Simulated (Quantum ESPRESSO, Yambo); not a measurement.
# Quasiparticle gap of ZrS2 (1T monolayer) in Yambo, part 2 of 2

Wanted: ground state, empty states, screening and self-energy for ZrS2 (1T monolayer).

Quantum ESPRESSO 7.5 and Yambo 5.3.0; PBE and many-body steps on it, plane waves. Known limits of the many-body steps: not at the basis limit.

So far. Step 3 (Bands along the symmetry lines): The gap is 1.153 eV, −0.022 eV from the run before at this level. Step 4 (Empty states on the mesh, 6×6×1 mesh, 320 bands): On this mesh the gap is 1.153 eV.

## (5) Conversion and set-up

This step: Yambo 5.3.0; conversion and set-up on PBE with spin-orbit coupling, plane waves, norm-conserving pseudopotentials.

The states are converted to the many-body program's format and the q mesh is built.

Launch:

```console
(cd o/x.save; p2y > p2y.log; mv SAVE ../..); yambo > setup.log
```

Log:

```text
 Yambo, version 5.3.0

 [02] CORE Variables Setup
 =========================

  [02.01] Unit cells
  ==================

  Cell kind             :  HCP
  Atoms in the cell     :  Zr  S
  number of Zr atoms    :  1
  number of S  atoms    :  2

  List of atomic masses
  Mass of Zr    :  91.22400
  Mass of S     :  32.06000

  List of atomic coordinates    : [cc]
  Zr1       :   0.00000   0.00000  15.11781  order 1
  S1       : -0.15927E-09   4.0212       17.855      order 2
  S2       :   3.48246   2.01060  12.38053  order 3

  Alat factors          :   6.96493   6.03180  30.23562 [a.u.]
  Direct lattice volume :   1270.23    [a.u.]
  Direct lattice vectors:  A[ 1 ]  A[ 2 ]  A[ 3 ]
   A[ 1 ]:   1.0000     -0.62659E-10   0.0000      [iru]
    6.9649     -0.37795E-09   0.0000      [cc]
   A[ 2 ]: -0.500000  1.000000  0.000000  [iru]
  -3.482463  6.031803  0.000000  [cc]
   A[ 3 ]:  0.000000  0.000000  1.000000  [iru]
    0.00000   0.00000  30.23562  [cc]

  Recip. lattice volume :  0.195280 [a.u.]
  Recip. lattice vectors:  B[ 1 ]  B[ 2 ]  B[ 3 ]
   B[ 1 ]:  1.000000  0.500000  0.000000  [iku]
   0.902118  0.520838 -0.000000  [cc]
   B[ 2 ]:  0.62659E-10   1.0000       0.0000      [iku]
   0.56526E-10   1.0417      -0.0000      [cc]
   B[ 3 ]:  0.000000  0.000000  1.000000  [iku]
  -0.000000 -0.000000  0.207807  [cc]

  [02.02] Symmetries
  ==================

  Inversion symmetry    : yes
  Spatial inversion     : yes
  Inversion index       :   7
  K-space Time-reversal : no
  Magnetic symmetries   : no
  Group table correct   : yes
  Symmetries units      :  [cc]

   [S  1]:   1.0000      0.61381E-26   0.0000      0.15567E-15   1.0000       0.0000       0.0000       0.0000       1.0000
   [S  2]:   1.0000     -0.10853E-09   0.0000     -0.93988E-10  -1.0000       0.0000       0.0000       0.0000      -1.0000
   [S  3]: -0.500000  0.866025  0.000000 -0.866025 -0.500000  0.000000  0.000000  0.000000  1.000000
[...]
[S 11]:  0.500000  0.866025  0.000000  0.866025 -0.500000  0.000000  0.000000  0.000000  1.000000
   [S 12]:  0.500000 -0.866025  0.000000 -0.866025 -0.500000  0.000000  0.000000  0.000000  1.000000

  [02.03] Reciprocal space
  ========================

  nG shells         :   3622
  nG charge         :   75723
  nG WFs            :  11819
  nC WFs            :   9571
  G-vecs. in first 80 shells:  [ Number ]
     1    3    5    7    9   11   17   29   41
    53   55   67   69   81   93   95  107  113
   125  137  139  151  163  175  177  189  195
[...]
787   799   801   825   837   849   861   873
  ...
  Shell energy in first 80 shells:  [ mHa ]
[...]
4232.02      4240.26      4329.37      4337.61      4575.12      4736.88      4774.57      4782.81      4855.82
    4858.19      4882.90      4904.49      4969.27      5077.23      5179.70      5228.37      5276.67      5279.42
[...]
K/Q-points units:
  rlu = crystal or reduced units; cc = cartesian coordinates; iku = interal k-units

  K [1]          [rlu]:  0.000000  0.000000  0.000000
         WF components:   9571
  K [2]          [rlu]: -0.10008E-26  0.16667       0.0000
         WF components:   9527
  K [3]          [rlu]: -0.84639E-26  0.33333       0.0000
         WF components:   9476
  K [4]          [rlu]:  0.45100E-26 -0.50000       0.0000
         WF components:   9422
  K [5]          [rlu]:  0.166667  0.166667  0.000000
         WF components:   9491
  K [6]          [rlu]:  0.166667  0.333333  0.000000
         WF components:   9454
  K [7]          [rlu]:  0.333333  0.333333  0.000000
         WF components:   9498

  [02.05] Energies & Occupations
  ==============================

  [X] === General ===
  [X] Electronic Temperature                        :  0.000000  0.000000 [eV K]
  [X] Bosonic    Temperature                        :  0.000000  0.000000 [eV K]
  [X] Finite Temperature mode                       : no
  [X] El. density                                   :  0.12750E+24 [cm-3]
  [X] Fermi Level                                   : -1.557894 [eV]

  [X] === Gaps and Widths ===
  [X] Conduction Band Min                           :  1.153350 [eV]
  [X] Valence Band Max                              :  0.000000 [eV]
  [X] Filled Bands                                  :  24
  [X] Empty Bands                                   :    25   320
  [X] Direct Gap                                    :  1.643407 [eV]
  [X] Direct Gap localized at k                     :  1
  [X] Indirect Gap                                  :  1.153350 [eV]
  [X] Indirect Gap between kpts                     :   1   4
  [X] Last valence band width                       :  1.554457 [eV]
  [X] 1st conduction band width                     :  1.187776 [eV]

  E @ K [1]:  [eV]
  -48.91942 -48.91942 -28.09397 -28.09397 -26.37611 -26.37611 -26.27315 -26.27315
[...]
occ @ K [1]
[...]
E @ K [2]:  [eV]
[...]
occ @ K [2]
[...]
E @ K [3]:  [eV]
[...]
occ @ K [3]
[...]
E @ K [4]:  [eV]
[...]
occ @ K [4]
[...]
E @ K [5]:  [eV]
[...]
occ @ K [5]
[...]
E @ K [6]:  [eV]
[...]
occ @ K [6]
[...]
E @ K [7]:  [eV]
[...]
occ @ K [7]
[...]
0.000000  0.000000  0.000000  0.000000  0.000000  0.000000  0.000000  0.000000
   0.000000  0.000000  0.000000  0.000000  0.000000  0.000000  0.000000  0.000000

 [03] Transferred momenta grid and indexing
 ==========================================

 IBZ Q-points                                      :   7
 BZ  Q-points                                      :   36

 K/Q-points units:
 rlu = crystal or reduced units; cc = cartesian coordinates; iku = interal k-units

 Q [1]          [rlu]:  0.000000  0.000000  0.000000
 Q [2]          [rlu]:  0.29960E-16  0.16667       0.0000
 Q [3]          [rlu]:  0.59919E-16  0.33333       0.0000
 Q [4]          [rlu]: -0.89879E-16 -0.50000       0.0000
 Q [5]          [rlu]:  0.166667  0.166667  0.000000
 Q [6]          [rlu]:  0.166667  0.333333  0.000000
 Q [7]          [rlu]:  0.333333  0.333333  0.000000

  [03.01] X indexes
  =================

   [03.01.01] Sigma indexes
   ========================

 [06] Game Over & Game summary
```

## (6) Screening and self-energy, 6×6×1 mesh, 320 bands, screening to 142.9 eV

Now the one-shot GW correction: screening in the RPA, then the self-energy of the levels asked for.

This step: G0W0 on PBE with spin-orbit coupling, plane waves, norm-conserving pseudopotentials.

The input, gw3.in:

```
HF_and_locXC
gw0
dyson
ppa
em1d
rim_cut
rim_w
RandQpts= 3000000
RandGvec= 100 RL
CUTGeo= "slab z"
RandGvecW= 9 RL
EXXRLvcs= 58 Ry
VXCRLvcs= 232 Ry
Chimod= "HARTREE"
% BndsRnXp
 1 | 320 |
%
NGsBlkXp= 10.5 Ry
% LongDrXp
 1 | 1 | 0 |
%
% GbndRnge
 1 | 320 |
%
DysSolver= "n"
ExtendOut
PPAPntXp= 27.21138 eV
% QPkrange
 1 | 1 | 21 | 28 |
 4 | 4 | 21 | 28 |
%
```

Launch:

```console
OMP_NUM_THREADS=1 mpirun -n 8 yambo -F gw3.in -J gw3 -C gw3 > gw3.log
```

Log:

```text
 Yambo, version 5.3.0

 [02] CORE Variables Setup
 =========================

  [... cell, symmetries and grids as in the set-up ...]

  [02.05] Energies & Occupations
  ==============================

  [X] === General ===
  [X] Electronic Temperature                        :  0.000000  0.000000 [eV K]
  [X] Bosonic    Temperature                        :  0.000000  0.000000 [eV K]
  [X] Finite Temperature mode                       : no
  [X] El. density                                   :  0.12750E+24 [cm-3]
  [X] Fermi Level                                   : -1.557894 [eV]

  [X] === Gaps and Widths ===
  [X] Conduction Band Min                           :  1.153350 [eV]
  [X] Valence Band Max                              :  0.000000 [eV]
  [X] Filled Bands                                  :  24
  [X] Empty Bands                                   :    25   320
  [X] Direct Gap                                    :  1.643407 [eV]
  [X] Direct Gap localized at k                     :  1
  [X] Indirect Gap                                  :  1.153350 [eV]
  [X] Indirect Gap between kpts                     :   1   4
  [X] Last valence band width                       :  1.554457 [eV]
  [X] 1st conduction band width                     :  1.187776 [eV]

 [03] Transferred momenta grid and indexing
 ==========================================

 IBZ Q-points                                      :   7
 BZ  Q-points                                      :   36

 K/Q-points units:
 rlu = crystal or reduced units; cc = cartesian coordinates; iku = interal k-units

 Q [1]          [rlu]:  0.000000  0.000000  0.000000
 Q [2]          [rlu]:  0.29960E-16  0.16667       0.0000
 Q [3]          [rlu]:  0.59919E-16  0.33333       0.0000
 Q [4]          [rlu]: -0.89879E-16 -0.50000       0.0000
 Q [5]          [rlu]:  0.166667  0.166667  0.000000
 Q [6]          [rlu]:  0.166667  0.333333  0.000000
 Q [7]          [rlu]:  0.333333  0.333333  0.000000

 [04] Coloumb potential Random Integration (RIM)
 ===============================================

 Performing RIM of v_slab

  [04.01] RIM initialization
  ==========================

  * Diagonal components only detected *

  8 x (sBL volume)        :  0.043395 [a.u.]
  sBZ random points       :  3000000
  Points outside the sBZ  :  24000829
  RL volume               :  0.195280 [a.u.]
  Integrated volume       :  0.195273 [a.u.]

  [04.02] RIM integrals
  =====================

  Gamma point sphere radius             :  0.040765 [a.u.]
  Points outside the sphere             :  2398884
  [Int_sBZ(q=0) 1/q^2]*(Vol_sBZ)^(-1/3) =:  7.554583
                                 should be <:  7.795600

  Summary of Coulomb integrals for non-metallic bands |Q|[au] RIM/Bare

  Q [1] 0.100000E-4 0.969083 * Q [2] 0.173613 1.030105
  Q [5] 0.300706 1.033098 * Q [3] 0.347225 1.028625
  Q [6] 0.459336 1.018968 * Q [4] 0.520838 1.015230
  Q [7] 0.601412 1.011521
  Non-periodic chartesian directions : none
  Optical renormalization            :  30.23562 [au]
  Polarizability dimension           : length

 [05] Coloumb potential CutOffslab
 =================================

 Cut directionsZ
 Slab Cutoff:Z
 Symmetry test passed : yes

 [06] Dipoles
 ============

  [06.01] Setup: observables and procedures
  =========================================

  [WARNING] [x,Vnl] slows the Dipoles computation. To neglect it rename the ns.kb_pp file

 [07] Dynamic Dielectric Matrix (PPA)
 ====================================

 [SLK-Inversion]  Pools        :  2
 [SLK-Inversion]  BLACS grid   :  2  2

 [WR./gw3//ndb.pp]---------------------------------------------------------------
  Brillouin Zone Q/K grids (IBZ/BZ)                :    7   36    7   36
  RL vectors                                       :  11833 [WF]
  Coulomb cutoff potential                         : slab z
  Electronic Temperature                           :  0.000000 [K]
  Bosonic    Temperature                           :  0.000000 [K]
  PPA    diel. fun.  energies                      : Perdew, Burke & Ernzerhof(X)+Perdew, Burke & Ernzerhof(C)
  wavefunctions                                    : Perdew, Burke & Ernzerhof(X)+Perdew, Burke & Ernzerhof(C)
  Global Gauge                                     : length
  X matrix size                                    :   715
  X band range                                     :     1   320
  X e/h energy range                               : -1.000000 -1.000000 [eV]
  X Time ordering                                  : R
  X Hxc Kernel                                     : HARTREE
  X Drude frequency                                :  0.000000  0.000000
  X poles                                          :  100.0000 [o/o]
  RL vectors in the sum                            :  11833
  [r,Vnl] included                                 : yes
  Field direction                                  :  0.707107E-5  0.707107E-5   0.00000
  BZ energy Double Grid                            : no
  BZ energy DbGd points                            : 0
  BZ Q point size factor                           : -1.000000
  X Optical Averaged directions                    : none

 [08] Local Exchange-Correlation + Non-Local Fock
 ================================================

 [VXC] Plane waves :   75723
 [EXS] Plane waves :   9583

 QP @ state[ 1 ] K range:  1  1
 QP @ state[ 1 ] b range:  21  28
 QP @ state[ 2 ] K range:   4   4
 QP @ state[ 2 ] b range:  21  28

 [xc] Functional : Perdew, Burke & Ernzerhof(X)+Perdew, Burke & Ernzerhof(C)
 [xc] LIBXC used to calculate xc functional
  PP Number of Atomic Species                      :  2
  NLCC RL compoments                               :   75723
  PP Number of Atomic Species                      :  2
  NLCC RL compoments                               :   75723

 [xc] E_xc :  -10.43601 [Ha]
      E_xc :  -20.87203 [Ry]

  Local XC kind (lXC) : Perdew, Burke & Ernzerhof(X)+Perdew, Burke & Ernzerhof(C)
  Non-Local XC kind (nlXC) : Hartree-Fock

  Corrections @ K [1] :  [eV]
 <21|nlXC|21> = -15.92236  0.27081E-17 <21|lXC|21> = -13.53246 -0.172510E-7
 <22|nlXC|22> = -15.92236  0.32034E-17 <22|lXC|22> = -13.53246  0.175572E-7
 <23|nlXC|23> = -15.85630  0.27120E-17 <23|lXC|23> = -13.53411 -0.357929E-6
 <24|nlXC|24> = -15.85630  0.10876E-17 <24|lXC|24> = -13.53411  0.357926E-6
 <25|nlXC|25> = -8.606353 -0.31537E-18 <25|lXC|25> = -13.98010  0.101753E-6
 <26|nlXC|26> = -8.606353 -0.22018E-18 <26|lXC|26> = -13.98010 -0.932498E-7
 <27|nlXC|27> = -8.584374 -0.11801E-17 <27|lXC|27> = -13.98565 -0.215770E-5
 <28|nlXC|28> = -8.584374  0.16662E-18 <28|lXC|28> = -13.98565  0.215771E-5

  Corrections @ K [4] :  [eV]
 <21|nlXC|21> = -15.74440 -0.89067E-17 <21|lXC|21> = -12.64553  0.183799E-6
 <22|nlXC|22> = -15.74440  0.11365E-17 <22|lXC|22> = -12.64553 -0.159149E-6
 <23|nlXC|23> = -16.04869  0.43249E-17 <23|lXC|23> = -13.14201  0.346999E-6
 <24|nlXC|24> = -16.04869 -0.30521E-17 <24|lXC|24> = -13.14201 -0.344535E-6
 <25|nlXC|25> = -8.417855 -0.16942E-17 <25|lXC|25> = -12.97606  0.539910E-6
 <26|nlXC|26> = -8.417854 -0.19217E-17 <26|lXC|26> = -12.97606  0.501845E-6
 <27|nlXC|27> = -8.697972  0.11107E-17 <27|lXC|27> = -15.31690  0.127296E-6
 <28|nlXC|28> = -8.697973 -0.41295E-18 <28|lXC|28> = -15.31690 -0.833570E-7

 [09] Dyson equation: Newton solver
 ==================================

  [09.01] RIM-W interpolation
  ===========================

  [WARNING] RIM-W works only for 2D semiconductors with slab cutoff
  Found compatible q grid: 2D
  q_min[ 1 ]:  0.16667      0.12822E-11   0.0000     [rlu]
   0.166667  0.083333  0.000000 [iku]
  q_min[ 2 ]:  0.29960E-16  0.16667       0.0000     [rlu]
   0.10443E-10  0.16667       0.0000     [iku]
  G-vectors :   9
  G-vectors loaded:   63
  Number of interpolated frequencies:  2

  Evaluating coefficients q = 0
  Evaluating coefficients q = 0

  [09.02] RIM-W integrals
  =======================

  8 x (sBL volume)        :  0.043395 [a.u.]
  sBZ random points       :  3000000
  Points outside the sBZ  :  24000829
  RL volume               :  0.195280 [a.u.]
  Integrated volume       :  0.195273 [a.u.]

  [09.03] RIM integrals
  =====================

  Comparison between head Wc = W - v averages: < Wc > [au] RIM-W/RIM

   < -Wc [Q = 1] > 0.331439E-1 0.419701E-4 * < -Wc [Q = 2] > 0.004785 0.004601
   < -Wc [Q = 3] > 0.863717E-3 0.846591E-3 * < -Wc [Q = 4] > 0.296224E-3 0.293213E-3
   < -Wc [Q = 5] > 0.001255 0.001225 * < -Wc [Q = 6] > 0.415577E-3 0.410763E-3
   < -Wc [Q = 7] > 0.200225E-3 0.198815E-3

  Comparison between head Wc = W - v averages: < Wc > [au] RIM-W/RIM

   < -Wc [G = 1,G`=0] > 0.331439E-1 0.419701E-4 * < -Wc [G = 2,G`=0] >-0.002141 0.000000
   < -Wc [G = 3,G`=0] >-0.002141 0.000000 * < -Wc [G = 4,G`=0] > 0.496337E-4  0.00000
   < -Wc [G = 5,G`=0] > 0.496525E-4  0.00000 * < -Wc [G = 6,G`=0] > 0.116464E-3  0.00000
   < -Wc [G = 7,G`=0] > 0.116431E-3  0.00000 * < -Wc [G = 8,G`=0] >-0.329506E-4  0.00000
   < -Wc [G = 9,G`=0] >-0.329451E-4  0.00000

 [10] G0W0 (W PPA)
 =================

 [  GW  ] Bands range     :     1   320
 [GW/PPA] G damping       :  0.100000 [eV]

 QP @ state[ 1 ] K range:  1  1
 QP @ state[ 1 ] b range:  21  28
 QP @ state[ 2 ] K range:   4   4
 QP @ state[ 2 ] b range:  21  28

  Sc/G bands                                       :     1   320
  Sc/G damping                                     :  0.100000 ev
  Sc bands terminator                              : no
  Sx RL components                                 :   9583

  QP @ state[ 1 ] K range                          :  1  1
  QP @ state[ 1 ] b range                          :  21  28
  QP @ state[ 2 ] K range                          :   4   4
  QP @ state[ 2 ] b range                          :  21  28
  GF energies kind                                 : Perdew, Burke & Ernzerhof(X)+Perdew, Burke & Ernzerhof(C)
  GF WF`s kind                                     : Perdew, Burke & Ernzerhof(X)+Perdew, Burke & Ernzerhof(C)
  Xs energies kind                                 : Perdew, Burke & Ernzerhof(X)+Perdew, Burke & Ernzerhof(C)
  Xs WF`s kind                                     : Perdew, Burke & Ernzerhof(X)+Perdew, Burke & Ernzerhof(C)

 [14] Game Over & Game summary
```

Numbers from this step:

```
G0W0 gap on the points computed              : 2.639 eV
starting gap on the mesh                     : 1.153 eV
k of the valence top                         : 0, 0, 0
k of the conduction bottom                   : 0, -0.5, 0
least direct G0W0 gap on the computed points : 3.321 eV
Z at the valence top                         : 0.7445
Z at the conduction bottom                   : 0.7559
```

The gap on the mesh goes from 1.15 eV to 2.64 eV, a correction of +1.49 eV. The start differs from the 1.18 eV found before because the two sample other k points.

Limits: finite bands, cutoff and mesh. v1 is the top filled band, c1 the lowest empty one. The levels before and after the correction (eV, zero at the valence-band top of each column):

```tsv
	conduction bottom	valence top
Kohn-Sham	1.15	0.00
G0W0	2.64	0.00
```

```tsv
	level	energy (eV)
Kohn-Sham	Γ v3	-0.082
Kohn-Sham	Γ v2-v1	0.000
Kohn-Sham	Γ c1-c2	1.643
Kohn-Sham	Γ c3	1.648
Kohn-Sham	(0 -0.5 0) v3	-1.165
Kohn-Sham	(0 -0.5 0) v2-v1	-0.956
Kohn-Sham	(0 -0.5 0) c1-c2	1.153
Kohn-Sham	(0 -0.5 0) c3	3.312
G0W0	Γ v3	-0.088
G0W0	Γ v2-v1	0.000
G0W0	Γ c1-c2	3.321
G0W0	Γ c3	3.327
G0W0	(0 -0.5 0) v3	-1.306
G0W0	(0 -0.5 0) v2-v1	-1.050
G0W0	(0 -0.5 0) c1-c2	2.639
G0W0	(0 -0.5 0) c3	5.219
```

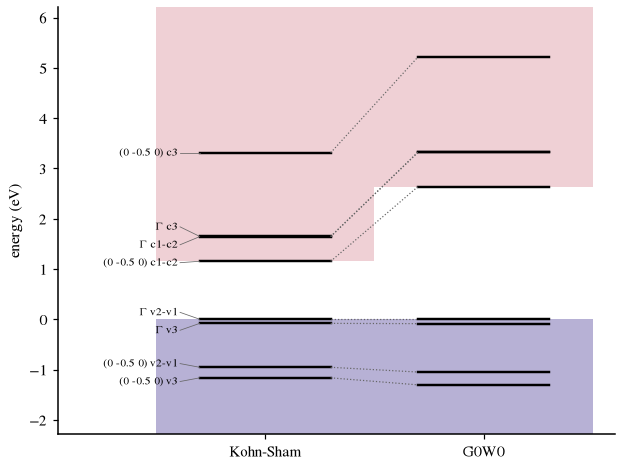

Levels before and after the correction. Shaded: valence and conduction bands.

## (7) Where the time went

Times are wall times on the hardware named with each run, good to a factor of about two.

```tsv
step	time	memory (GiB)
ground state	36 s	1.6
bands along the symmetry lines	25 s	1.2
empty states on the mesh	2.1 min	2.6
```

## (8) Outcome

* PBE gap: 1.15 eV, indirect
* G0W0 gap on the mesh: 2.64 eV
* GW settings: 6×6×1 mesh, 320 bands, screening to 142.9 eV, Godby-Needs plasmon pole
* known limits: not at the basis limit

What this shows: G0W0 moves the gap on the mesh from 1.15 eV to 2.64 eV (+1.49 eV), with Z of 0.74 and 0.76 at the edges. Only 2 of the mesh's irreducible points were corrected, so a valley elsewhere could overtake. The dearest step here is «screening and self-energy». Bands and cutoff are finite, so the gap is not at the basis limit. The miss can reach some tenths of an eV and take either sign; the mesh is an error of its own. In the G0W0 run levels were corrected at 2 k points alone, so a gap called «on the mesh» is the least over those, and an edge elsewhere would be missed.

[Paths, hosts, dates, memory and timing lines, banners, echoed tables and standing remarks are left out of the program output.]

[Logs are printed without paths, hosts, clocks, repeated set-up lines and the standing remarks that a program may print on its own settings, such as how far it seeks lower states.]

[Runs of the session that timed out or met a known fault of the program may be left out.]

[Hosts, paths, dates, database ids (printed as entryN), source tags and the programs' standing remarks are cut or masked in the printed files.]
